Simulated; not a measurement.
# Single-point calculation, with input and output: BHClO

The run: single-point calculation of BHClO, multiplicity 2. Method and program: CCSD(T)/def2-SVP, UHF.

The geometry was optimised with PBE0/def2-SVP.

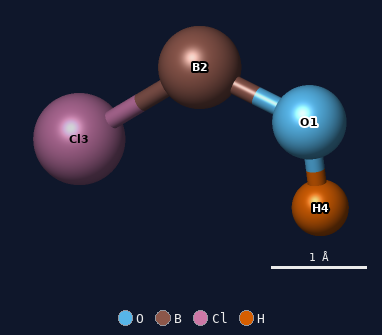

*The structure (ball-and-stick view, seen at a tilt; atoms are numbered from 1 in the order of the input).*

Bond lengths as drawn: B–Cl 1.76 Å, B–O 1.33 Å and H–O 0.97 Å.

### The input
```yaml
crystal:
  periodic: [false, false, false]
  atoms:
    - symbol: O
      position_ang: [-0.844854, -1.219556, 0.926550]
    - symbol: B
      position_ang: [-0.024472, -0.724332, 0.007843]
    - symbol: Cl
      position_ang: [0.932399, -1.693056, -1.107282]
    - symbol: H
      position_ang: [-0.892373, -2.187557, 0.953290]
basis:
  gaussian: {orbitals: def2-SVP}
correlation: {method: ccsd_t, frozen_orbitals: {B: 1, Cl: 5, H: 0, O: 1}}
scf: {omitted_lower_state_checks: [cluster_reference, increment]}
magnetization: {spin_polarized: true, initial_magnetization: 1}
```

Launched with:
```bash
dft run molecule.yaml --threads 1 --pin off --max-ram 3480MiB --events-out events.jsonl --progress --plain --runs-dir runs
```

### Output
```
Functional definition: HF
  name "HF"
  exchange = exact_x
  correlation = 0
these checks for a lower state are left out or cut short: cluster_reference, increment
483 factors; integrals over basis functions are off by at most 1.5e-3 eV
mean field evaluation 1: about -15220.6888 eV, gradient 2.1e1 eV
mean field evaluation 2: about -15220.7428 eV, gradient 2.1e1 eV
mean field evaluation 4: about -15223.0600 eV, gradient 2.5e0 eV
mean field evaluation 8: about -15223.1663 eV, gradient 4.1e-1 eV
mean field evaluation 16: about -15223.1698 eV, gradient 2.3e-6 eV
mean field -15223.16983693 eV, -559.4411728720 hartree, gradient 2.3e-6 eV, S^2 0.753943; 0 other end points of the search recorded, 0 dependent functions left out
7 core orbitals not correlated: weight in the atoms' cores, before any rotation towards them, 1.000 or more for the frozen orbitals, at most 0.000 for the correlated occupied ones
reference -15223.16983693 eV, -559.4411728720 hartree; 9, 8 occupied and 35, 36 virtual orbitals, 483 factors
second order -10.33168630 eV of doubles, -0.00000000 eV of singles
cycle   1  -10.62357629 eV  change   -2.9e-1 eV  update   7.4e-2
cycle   2  -10.85434138 eV  change   -2.3e-1 eV  update   2.3e-2
cycle   3  -10.92379507 eV  change   -6.9e-2 eV  update   1.4e-2
cycle   4  -10.91977394 eV  change    4.0e-3 eV  update   4.1e-3
cycle   5  -10.91838092 eV  change    1.4e-3 eV  update   1.5e-3
cycle   6  -10.91868352 eV  change   -3.0e-4 eV  update   5.5e-4
cycle   7  -10.91869207 eV  change   -8.6e-6 eV  update   2.1e-4
cycle   8  -10.91876359 eV  change   -7.2e-5 eV  update   7.0e-5
cycle   9  -10.91876941 eV  change   -5.8e-6 eV  update   2.1e-5
cycle  10  -10.91876542 eV  change    4.0e-6 eV  update   6.7e-6
perturbative correction -0.26729466 eV, -0.0098228977 hartree
Total energy: -15234.35589701 eV, -559.8522529979 hartree
Checks for a lower state left out: cluster_reference, increment
```

### Summary

| quantity | value |
| --- | --- |
| outcome | converged |
| total energy | −559.852253 hartree |
| SCF energy | −559.441173 hartree |
| MP2 energy | −559.820855 hartree |
| CCSD energy | −559.842430 hartree |
| correlation energy | −0.411080 hartree |
| (T) correction | −0.009823 hartree |
| basis functions | 51 |
| T1 diagnostic | 0.015 |
| ⟨S²⟩ | 0.754 |
| SCF solution under orbital rotations | stable |
| hardware | 1 thread of Arm Neoverse V2, 112 GiB of memory available, shared host |
| wall time | 1.3 s |
| peak memory | 0.14 GiB |
